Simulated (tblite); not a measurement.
Geometry relaxation of C8H23ClF2OSi5 (part 1 of 2)

C8H23ClF2OSi5, computed with GFN2-xTB geometry optimisation, gas phase (tblite 0.8.0).

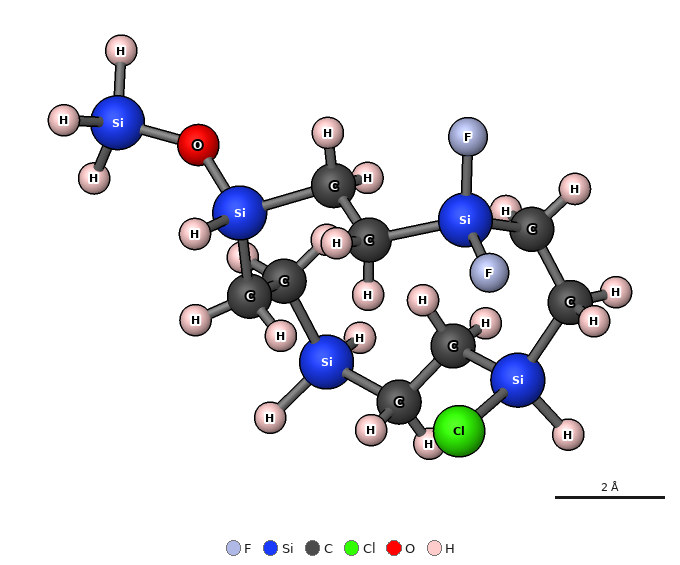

Fig. 1: The input geometry (ball-and-stick view, seen at a tilt).

Summary:

```tsv
quantity	value
outcome	converged
total energy	−1519.8078 eV
hardware	1 CPU thread, shared host
wall time	8.6 s
peak memory	0.25 GiB
```

Input:
```
{"job": {"xc": "GFN2-xTB", "basis": "xTB", "kind": "relax"}, "charge": 0, "multiplicity": 1}
F     -2.588500     3.281900    -1.544300
Si    -1.758600     2.859600    -0.261800
F     -1.404500     4.155300     0.621000
C     -2.817600     1.727500     0.793600
C     -3.861200     0.814600     0.126900
Si    -3.289200    -0.722100    -0.802500
Cl    -2.698000    -0.175200    -2.693100
C     -1.832200    -1.532300     0.080400
C     -1.133100    -2.691100    -0.663800
Si     0.468300    -3.283600     0.136700
C      1.559700    -1.796400     0.531500
C      1.935500    -0.907900    -0.662500
Si     2.440900     0.872600    -0.208400
O      3.615400     0.902000     0.960600
Si     5.208600     0.535300     1.161700
C      0.886700     1.823700     0.334200
C     -0.135300     2.086500    -0.791100
H     -2.165600     1.117900     1.450200
H     -3.371700     2.389500     1.482100
H     -4.481600     1.414700    -0.548600
H     -4.534400     0.457800     0.912300
H     -4.405700    -1.677500    -0.955400
H     -1.105800    -0.736900     0.295700
H     -2.192400    -1.900000     1.053300
H     -0.885100    -2.376800    -1.683600
H     -1.828800    -3.544100    -0.748700
H      0.151500    -3.991900     1.393400
H      1.179000    -4.203000    -0.786500
H      1.029600    -1.211100     1.291200
H      2.480700    -2.154700     1.025100
H      1.111800    -0.820900    -1.370400
H      2.761700    -1.369600    -1.213600
H      2.982100     1.529000    -1.433800
H      5.608200     0.768600     2.576400
H      6.039900     1.368700     0.254500
H      5.419300    -0.901700     0.830400
H      0.427200     1.257500     1.135200
H      1.218600     2.783800     0.745100
H      0.318200     2.736700    -1.544000
H     -0.370200     1.153500    -1.311100
```

The first line tells a small driver script what to run in tblite; the rest is the geometry in Å.

Launch command:
```bash
OMP_NUM_THREADS=1 python <driver script> task.json out
```

Output:
```
step      E/eV     max force
  0   -1519.41797    0.957
  1   -1519.50210    0.502
  2   -1519.55002    0.391
  3   -1519.58275    0.451
  4   -1519.61977    0.450
  5   -1519.64884    0.365
  6   -1519.67510    0.303
  7   -1519.69461    0.231
  8   -1519.70672    0.202
  9   -1519.71267    0.165
 10   -1519.71695    0.163
 11   -1519.72132    0.137
 12   -1519.72549    0.151
 13   -1519.72908    0.152
 14   -1519.73223    0.140
 15   -1519.73569    0.155
 16   -1519.73964    0.177
 17   -1519.74325    0.172
 18   -1519.74591    0.092
 19   -1519.74779    0.076
 20   -1519.74930    0.084
 21   -1519.75085    0.117
 22   -1519.75246    0.094
 23   -1519.75399    0.084
 24   -1519.75537    0.067
 25   -1519.75661    0.073
 26   -1519.75778    0.072
 27   -1519.75897    0.079
 28   -1519.76020    0.076
 29   -1519.76142    0.057
 30   -1519.76256    0.071
 31   -1519.76356    0.062
 32   -1519.76449    0.068
 33   -1519.76543    0.069
 34   -1519.76631    0.072
 35   -1519.76703    0.050
 36   -1519.76763    0.047
 37   -1519.76823    0.047
 38   -1519.76893    0.068
 39   -1519.76967    0.058
 40   -1519.77033    0.047
 41   -1519.77091    0.041
 42   -1519.77151    0.056
 43   -1519.77218    0.064
 44   -1519.77287    0.045
 45   -1519.77346    0.040
 46   -1519.77391    0.034
 47   -1519.77391    0.034
 48   -1519.77412    0.025
 49   -1519.77462    0.030
 50   -1519.77477    0.030
 51   -1519.77521    0.023
 52   -1519.77544    0.025
 53   -1519.77573    0.033
 54   -1519.77602    0.036
 55   -1519.77635    0.036
 56   -1519.77664    0.036
 57   -1519.77694    0.030
 58   -1519.77728    0.041
 59   -1519.77767    0.036
 60   -1519.77803    0.028
 61   -1519.77831    0.028
 62   -1519.77855    0.033
 63   -1519.77881    0.033
 64   -1519.77908    0.029
 65   -1519.77934    0.030
 66   -1519.77956    0.030
 67   -1519.77976    0.031
 68   -1519.77997    0.026
 69   -1519.78018    0.022
 70   -1519.78040    0.036
 71   -1519.78063    0.040
 72   -1519.78085    0.031
 73   -1519.78108    0.027
 74   -1519.78134    0.039
 75   -1519.78167    0.056
 76   -1519.78203    0.055
 77   -1519.78239    0.035
 78   -1519.78274    0.034
 79   -1519.78309    0.044
 80   -1519.78343    0.052
 81   -1519.78370    0.036
 82   -1519.78392    0.027
 83   -1519.78414    0.031
 84   -1519.78441    0.045
 85   -1519.78473    0.043
 86   -1519.78509    0.036
 87   -1519.78545    0.038
 88   -1519.78581    0.049
 89   -1519.78617    0.053
 90   -1519.78647    0.032
 91   -1519.78672    0.035
 92   -1519.78696    0.034
 93   -1519.78725    0.049
 94   -1519.78756    0.047
 95   -1519.78784    0.028
 96   -1519.78807    0.025
 97   -1519.78827    0.033
 98   -1519.78848    0.038
 99   -1519.78865    0.028
100   -1519.78876    0.018
101   -1519.78884    0.019
102   -1519.78890    0.018
103   -1519.78897    0.015
104   -1519.78902    0.014
105   -1519.78907    0.018
106   -1519.78913    0.021
107   -1519.78920    0.019
108   -1519.78930    0.016
109   -1519.78936    0.015
110   -1519.78942    0.014
111   -1519.78949    0.016
112   -1519.78960    0.022
113   -1519.78973    0.024
114   -1519.78986    0.023
115   -1519.78997    0.018
116   -1519.79008    0.023
117   -1519.79020    0.024
118   -1519.79034    0.022
119   -1519.79048    0.018
120   -1519.79058    0.018
121   -1519.79068    0.018
122   -1519.79078    0.017
123   -1519.79087    0.016
124   -1519.79092    0.033
125   -1519.79099    0.014
126   -1519.79105    0.010
127   -1519.79111    0.011
128   -1519.79117    0.014
129   -1519.79123    0.017
130   -1519.79130    0.018
131   -1519.79139    0.016
132   -1519.79147    0.012
133   -1519.79153    0.014
134   -1519.79158    0.014
135   -1519.79163    0.011
136   -1519.79170    0.014
137   -1519.79176    0.011
138   -1519.79181    0.014
139   -1519.79184    0.018
140   -1519.79190    0.017
141   -1519.79199    0.019
142   -1519.79207    0.018
143   -1519.79213    0.015
144   -1519.79221    0.016
145   -1519.79233    0.019
146   -1519.79250    0.021
147   -1519.79267    0.025
148   -1519.79282    0.029
149   -1519.79279    0.054
150   -1519.79307    0.030
151   -1519.79320    0.024
152   -1519.79352    0.026
153   -1519.79371    0.019
154   -1519.79394    0.027
155   -1519.79411    0.050
156   -1519.79431    0.030
157   -1519.79452    0.025
158   -1519.79487    0.028
159   -1519.79506    0.030
160   -1519.79536    0.027
161   -1519.79560    0.021
162   -1519.79584    0.024
163   -1519.79603    0.026
164   -1519.79620    0.054
165   -1519.79642    0.037
166   -1519.79676    0.025
167   -1519.79708    0.028
168   -1519.79734    0.029
169   -1519.79757    0.027
170   -1519.79782    0.028
171   -1519.79807    0.039
172   -1519.79831    0.044
173   -1519.79864    0.037
174   -1519.79901    0.035
175   -1519.79930    0.039
176   -1519.79963    0.043
177   -1519.79995    0.029
178   -1519.80029    0.026
179   -1519.80051    0.057
180   -1519.80088    0.048
181   -1519.80115    0.029
182   -1519.80146    0.022
183   -1519.80164    0.023
184   -1519.80198    0.034
185   -1519.80224    0.037
186   -1519.80247    0.026
187   -1519.80270    0.031
188   -1519.80300    0.034
189   -1519.80331    0.041
190   -1519.80359    0.042
191   -1519.80387    0.026
192   -1519.80412    0.021
193   -1519.80427    0.028
194   -1519.80453    0.032
195   -1519.80474    0.024
196   -1519.80492    0.017
197   -1519.80505    0.017
198   -1519.80518    0.023
199   -1519.80532    0.024
200   -1519.80545    0.018
201   -1519.80555    0.014
202   -1519.80562    0.013
203   -1519.80568    0.014
204   -1519.80573    0.014
205   -1519.80579    0.014
206   -1519.80586    0.014
207   -1519.80593    0.016
208   -1519.80602    0.017
209   -1519.80609    0.016
210   -1519.80615    0.016
211   -1519.80621    0.021
212   -1519.80629    0.022
213   -1519.80637    0.016
214   -1519.80646    0.014
215   -1519.80652    0.015
216   -1519.80659    0.015
217   -1519.80668    0.018
218   -1519.80677    0.019
219   -1519.80685    0.014
220   -1519.80691    0.015
221   -1519.80695    0.013
222   -1519.80700    0.013
223   -1519.80704    0.012
224   -1519.80708    0.010
225   -1519.80711    0.011
226   -1519.80714    0.010
227   -1519.80717    0.011
228   -1519.80721    0.009
229   -1519.80724    0.009
230   -1519.80726    0.007
231   -1519.80728    0.009
232   -1519.80731    0.008
233   -1519.80733    0.009
234   -1519.80735    0.008
235   -1519.80737    0.008
236   -1519.80739    0.007
237   -1519.80740    0.007
238   -1519.80742    0.009
239   -1519.80744    0.009
240   -1519.80746    0.009
241   -1519.80748    0.008
242   -1519.80750    0.009
243   -1519.80753    0.010
244   -1519.80756    0.009
245   -1519.80758    0.007
246   -1519.80760    0.007
247   -1519.80762    0.009
248   -1519.80764    0.010
249   -1519.80766    0.007
250   -1519.80768    0.006
251   -1519.80769    0.008
252   -1519.80771    0.010
253   -1519.80772    0.009
254   -1519.80773    0.005
255   -1519.80774    0.005
256   -1519.80775    0.005
257   -1519.80776    0.006
258   -1519.80777    0.005
259   -1519.80778    0.004
260   -1519.80778    0.004
```

Trajectory as extended XYZ (Å, eV, eV/Å), 12 frames, from step=0 to step=260:
```
40
Properties=species:S:1:pos:R:3:forces:R:3 step=0 energy=-1519.41797
F    -2.5885    3.2819   -1.5443   -0.3400   0.5110  -0.4400
Si   -1.7586    2.8596   -0.2618    0.5370  -0.6410   0.4650
F    -1.4045    4.1553    0.6210   -0.2080   0.2350  -0.1350
C    -2.8176    1.7275    0.7936   -0.2820  -0.2200   0.8760
C    -3.8612    0.8146    0.1269   -0.3130   0.3690   0.1310
Si   -3.2892   -0.7221   -0.8025    0.0920  -0.2220  -0.8470
Cl   -2.6980   -0.1752   -2.6931   -0.0690  -0.1150   0.2970
C    -1.8322   -1.5323    0.0804    0.3280  -0.2680   0.3270
C    -1.1331   -2.6911   -0.6638   -0.5560   0.1060  -0.1710
Si    0.4683   -3.2836    0.1367    0.2910  -0.5600   0.0240
C     1.5597   -1.7964    0.5315    0.3860   0.1100   0.3640
C     1.9355   -0.9079   -0.6625    0.3010   0.0220   0.0080
Si    2.4409    0.8726   -0.2084    0.4260   0.1590  -0.2780
O     3.6154    0.9020    0.9606    0.1380  -0.1140  -0.3670
Si    5.2086    0.5353    1.1617    0.1050  -0.1400  -0.0110
C     0.8867    1.8237    0.3342    0.2510   0.3020  -0.0890
C    -0.1353    2.0865   -0.7911    0.4480  -0.2280  -0.1930
H    -2.1656    1.1179    1.4502   -0.3210   0.2210  -0.2880
H    -3.3717    2.3895    1.4821    0.1110  -0.1810  -0.0840
H    -4.4816    1.4147   -0.5486    0.1030  -0.0140   0.1290
H    -4.5344    0.4578    0.9123   -0.0050   0.0970  -0.0050
H    -4.4057   -1.6775   -0.9554    0.0890   0.1460   0.0010
H    -1.1058   -0.7369    0.2957    0.0030  -0.2780  -0.0180
H    -2.1924   -1.9000    1.0533    0.2340   0.0450  -0.1880
H    -0.8851   -2.3768   -1.6836   -0.2560   0.0020   0.0810
H    -1.8288   -3.5441   -0.7487    0.1850   0.4180  -0.0720
H     0.1515   -3.9919    1.3934    0.0410   0.0380  -0.0700
H     1.1790   -4.2030   -0.7865   -0.1620   0.1350   0.1510
H     1.0296   -1.2111    1.2912    0.1450   0.0710  -0.0650
H     2.4807   -2.1547    1.0251   -0.2920   0.2650  -0.1880
H     1.1118   -0.8209   -1.3704   -0.0820  -0.1510   0.0350
H     2.7617   -1.3696   -1.2136   -0.1860  -0.0850   0.0640
H     2.9821    1.5290   -1.4338   -0.0150  -0.1440   0.3270
H     5.6082    0.7686    2.5764   -0.4140   0.0250  -0.4310
H     6.0399    1.3687    0.2545   -0.3410  -0.1810   0.2230
H     5.4193   -0.9017    0.8304   -0.1460   0.4040   0.0650
H     0.4272    1.2575    1.1352   -0.2650   0.0950   0.2360
H     1.2186    2.7838    0.7451   -0.2850  -0.1420   0.0660
H     0.3182    2.7367   -1.5440    0.1380  -0.0980   0.0380
H    -0.3702    1.1535   -1.3111    0.1830   0.0050   0.0330
40
Properties=species:S:1:pos:R:3:forces:R:3 step=23 energy=-1519.75399
F    -2.5676    3.2924   -1.4927   -0.0220   0.0110  -0.0120
Si   -1.7244    2.7385   -0.2396    0.0350  -0.0020   0.0010
F    -1.4448    4.1233    0.5384   -0.0110   0.0200   0.0000
C    -2.8512    1.6938    0.8694    0.0280   0.0270   0.0100
C    -3.8961    0.8300    0.1447    0.0220   0.0580   0.0570
Si   -3.2409   -0.6908   -0.8055    0.0040   0.0110   0.0330
Cl   -2.5925   -0.1505   -2.6482    0.0120   0.0200  -0.0080
C    -1.7853   -1.5139    0.1069    0.0300  -0.0250   0.0250
C    -1.1282   -2.6547   -0.6780    0.0050  -0.0020   0.0080
Si    0.4847   -3.2694    0.1398    0.0410  -0.0020   0.0070
C     1.5772   -1.7625    0.5522    0.0130   0.0180  -0.0050
C     1.9254   -0.9283   -0.6909    0.0160  -0.0060  -0.0060
Si    2.4397    0.8648   -0.2947    0.0060  -0.0120  -0.0390
O     3.5901    0.8680    0.8544   -0.0050   0.0080  -0.0200
Si    5.1495    0.5175    1.1374    0.0030  -0.0040   0.0110
C     0.9263    1.8097    0.3561   -0.0060  -0.0060  -0.0400
C    -0.0697    2.0218   -0.7942    0.0030   0.0050   0.0010
H    -2.2512    1.0581    1.5247   -0.0730   0.0160   0.0010
H    -3.3766    2.3967    1.5256   -0.0040  -0.0730  -0.0110
H    -4.4619    1.4641   -0.5402    0.0200  -0.0190   0.0200
H    -4.6085    0.4797    0.8941   -0.0250  -0.0290  -0.0300
H    -4.3514   -1.6333   -0.9884    0.0030  -0.0100  -0.0230
H    -1.0295   -0.7553    0.3189   -0.0080   0.0040  -0.0090
H    -2.1103   -1.9021    1.0732   -0.0190   0.0280   0.0140
H    -0.9232   -2.3197   -1.6964    0.0020  -0.0060   0.0140
H    -1.8336   -3.4819   -0.7700   -0.0020   0.0350  -0.0190
H     0.1539   -3.9737    1.3898    0.0130   0.0010  -0.0290
H     1.1795   -4.1699   -0.7919   -0.0220   0.0130   0.0410
H     1.0640   -1.1390    1.2877   -0.0010  -0.0090  -0.0110
H     2.5029   -2.0768    1.0368   -0.0230   0.0110  -0.0200
H     1.0691   -0.8966   -1.3664    0.0160  -0.0120  -0.0040
H     2.7200   -1.4387   -1.2359   -0.0210  -0.0050  -0.0360
H     2.9987    1.5315   -1.4795   -0.0230  -0.0350   0.0140
H     5.2848    0.8343    2.5534    0.0240  -0.0160   0.0070
H     5.9703    1.3487    0.2590    0.0130   0.0240   0.0280
H     5.3790   -0.8926    0.8200   -0.0060  -0.0160   0.0420
H     0.4464    1.2623    1.1696   -0.0010  -0.0050  -0.0210
H     1.2078    2.7766    0.7739   -0.0190  -0.0230  -0.0330
H     0.3851    2.6971   -1.5219   -0.0210  -0.0140   0.0080
H    -0.2241    1.0804   -1.3231    0.0010   0.0240   0.0330
40
Properties=species:S:1:pos:R:3:forces:R:3 step=47 energy=-1519.77391
F    -2.6168    3.2737   -1.4389    0.0110   0.0130  -0.0050
Si   -1.7433    2.7334   -0.1986    0.0210   0.0060  -0.0040
F    -1.4653    4.1297    0.5586    0.0220   0.0060   0.0120
C    -2.8784    1.6990    0.9126   -0.0040  -0.0060  -0.0100
C    -3.9015    0.8372    0.1574    0.0070  -0.0210  -0.0090
Si   -3.1974   -0.6573   -0.7989   -0.0040  -0.0310   0.0140
Cl   -2.5124   -0.0795   -2.6193    0.0030   0.0050  -0.0080
C    -1.7557   -1.4824    0.1374   -0.0120   0.0010  -0.0100
C    -1.1070   -2.6267   -0.6501   -0.0200   0.0060   0.0070
Si    0.4991   -3.2695    0.1565    0.0080   0.0170  -0.0010
C     1.5974   -1.7570    0.5161    0.0200   0.0080  -0.0030
C     1.9230   -0.9526   -0.7516   -0.0090  -0.0050  -0.0040
Si    2.4462    0.8428   -0.3832   -0.0060  -0.0170  -0.0100
O     3.6066    0.8602    0.7564   -0.0180   0.0090   0.0080
Si    5.1297    0.5070    1.1904   -0.0070   0.0050  -0.0110
C     0.9362    1.7803    0.2984    0.0130   0.0110   0.0100
C    -0.1077    2.0067   -0.8031    0.0190  -0.0070  -0.0070
H    -2.3000    1.0611    1.5825   -0.0150   0.0120   0.0110
H    -3.4244    2.3972    1.5540    0.0070  -0.0110   0.0060
H    -4.4516    1.4735   -0.5374   -0.0030  -0.0080   0.0230
H    -4.6337    0.4658    0.8771    0.0040   0.0010  -0.0090
H    -4.2804   -1.6169   -1.0497   -0.0040   0.0010   0.0100
H    -0.9976   -0.7273    0.3535   -0.0110  -0.0180  -0.0060
H    -2.0951   -1.8647    1.1018    0.0050   0.0120  -0.0190
H    -0.8872   -2.2847   -1.6634   -0.0170  -0.0040   0.0110
H    -1.8278   -3.4372   -0.7594    0.0010  -0.0060  -0.0040
H     0.1865   -3.9617    1.4143   -0.0110   0.0000   0.0210
H     1.1641   -4.1933   -0.7683    0.0120  -0.0170  -0.0130
H     1.0874   -1.1208    1.2430    0.0220   0.0080  -0.0120
H     2.5316   -2.0497    0.9949    0.0060  -0.0180  -0.0010
H     1.0511   -0.9243   -1.4064   -0.0080   0.0010  -0.0030
H     2.6945   -1.4817   -1.3121    0.0030   0.0180   0.0110
H     2.9965    1.4884   -1.5793   -0.0090   0.0120  -0.0120
H     5.1695    0.8347    2.6117   -0.0200  -0.0110  -0.0060
H     6.0236    1.3342    0.3832    0.0150   0.0120   0.0090
H     5.3751   -0.9104    0.9215   -0.0060  -0.0120   0.0230
H     0.4891    1.2217    1.1231   -0.0130   0.0050   0.0020
H     1.2274    2.7431    0.7158    0.0120   0.0210   0.0090
H     0.3194    2.6803   -1.5481   -0.0060   0.0030  -0.0110
H    -0.2874    1.0672   -1.3242   -0.0130  -0.0020  -0.0120
40
Properties=species:S:1:pos:R:3:forces:R:3 step=70 energy=-1519.78040
F    -2.5951    3.3445   -1.4162    0.0000  -0.0040   0.0070
Si   -1.7330    2.7418   -0.1968    0.0120   0.0070  -0.0020
F    -1.4146    4.1031    0.6080    0.0000   0.0050   0.0010
C    -2.8735    1.7002    0.9032    0.0090   0.0060  -0.0030
C    -3.8971    0.8270    0.1619    0.0010   0.0080   0.0080
Si   -3.2079   -0.6703   -0.8008    0.0020  -0.0080   0.0350
Cl   -2.5348   -0.0950   -2.6249    0.0110   0.0130  -0.0200
C    -1.7633   -1.4943    0.1301    0.0110  -0.0050   0.0060
C    -1.1140   -2.6438   -0.6479   -0.0010  -0.0040  -0.0010
Si    0.5011   -3.2649    0.1602    0.0090   0.0210   0.0020
C     1.6221   -1.7610    0.4970    0.0090   0.0000  -0.0080
C     1.9283   -0.9476   -0.7703   -0.0070  -0.0060  -0.0030
Si    2.4396    0.8520   -0.4042    0.0020  -0.0100   0.0050
O     3.5998    0.8791    0.7339    0.0150  -0.0020  -0.0020
Si    5.1035    0.5065    1.2147    0.0110  -0.0020   0.0090
C     0.9401    1.7959    0.2856   -0.0070   0.0040  -0.0150
C    -0.1060    2.0110   -0.8169   -0.0080   0.0030   0.0000
H    -2.2903    1.0724    1.5788   -0.0150  -0.0070   0.0010
H    -3.4204    2.4006    1.5419   -0.0030  -0.0140   0.0020
H    -4.4658    1.4579   -0.5224    0.0100   0.0040  -0.0010
H    -4.6148    0.4539    0.8951   -0.0050  -0.0110  -0.0040
H    -4.3005   -1.6222   -1.0383    0.0030  -0.0030   0.0050
H    -1.0035   -0.7398    0.3410   -0.0020   0.0070  -0.0040
H    -2.0986   -1.8711    1.0974   -0.0070   0.0100   0.0030
H    -0.9093   -2.3167   -1.6688    0.0060   0.0070   0.0030
H    -1.8280   -3.4628   -0.7372   -0.0040  -0.0040  -0.0030
H     0.1809   -3.9248    1.4354    0.0100  -0.0010  -0.0050
H     1.1607   -4.2110   -0.7489   -0.0080   0.0020   0.0110
H     1.1460   -1.1222    1.2445    0.0010  -0.0120  -0.0160
H     2.5646   -2.0764    0.9451   -0.0050   0.0030   0.0100
H     1.0523   -0.9278   -1.4199   -0.0040  -0.0020  -0.0050
H     2.7050   -1.4634   -1.3359   -0.0100   0.0050  -0.0080
H     2.9719    1.5036   -1.6056    0.0160  -0.0020  -0.0050
H     5.0961    0.8284    2.6384   -0.0080  -0.0050  -0.0080
H     6.0351    1.3267    0.4416   -0.0100  -0.0070   0.0150
H     5.3421   -0.9159    0.9604   -0.0080   0.0110   0.0090
H     0.4962    1.2503    1.1212   -0.0100   0.0020  -0.0230
H     1.2372    2.7638    0.6886    0.0010  -0.0040  -0.0040
H     0.3170    2.6828   -1.5665   -0.0090  -0.0080   0.0020
H    -0.2860    1.0690   -1.3341   -0.0080   0.0060   0.0070
```

Hardware used: one thread of Arm Neoverse V1. The machine was shared with other jobs.
